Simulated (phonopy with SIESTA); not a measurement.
# How the atoms of TaO₂ vibrate

A single layer of TaO₂ with a hexagonal cell, 2.2 Å from its lowest to its highest nuclei. The arrows show how the atoms move in two of the vibrations at the zone centre; half a period later all arrows turn round. Modes computed with LDA in SIESTA and phonopy by finite displacements in a 1 × 1 × 1 supercell (15 × 15 × 1 k-points for the unit cell).

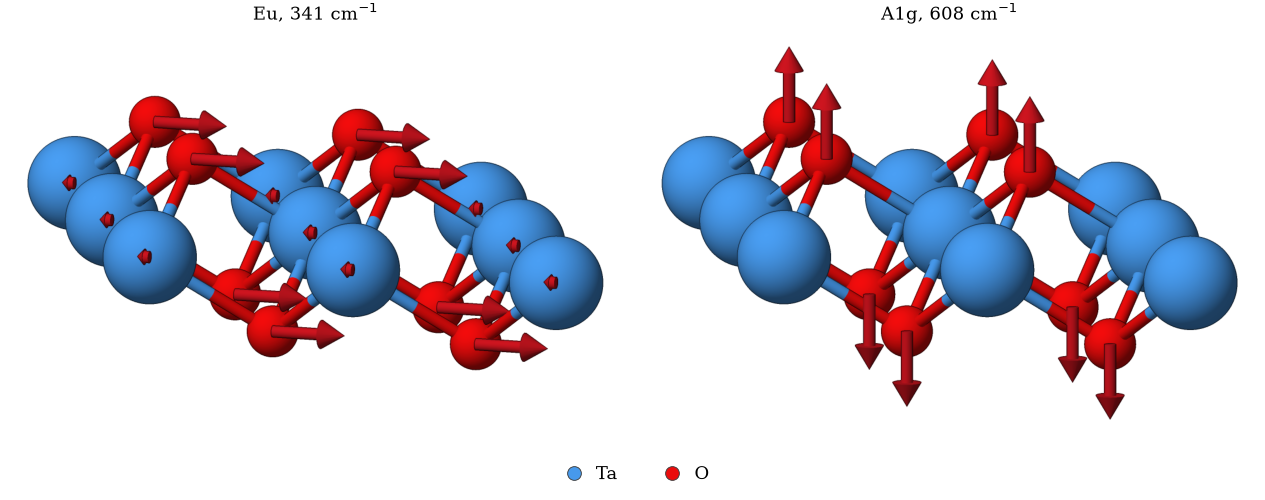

- The Eu mode at 341 cm⁻¹ is twofold, so the motion can also point elsewhere; in it O has 85 % of the kinetic energy.
- The A1g mode at 608 cm⁻¹: the Ta atom stays at rest and the O atoms move.

Run time: 21 s on 2 threads of Arm Neoverse V1, shared host (SIESTA, forces on displaced supercells, LDA, TaO2, 3 atoms, k-mesh 15×15×1, basis DZP, supercell 1×1×1).
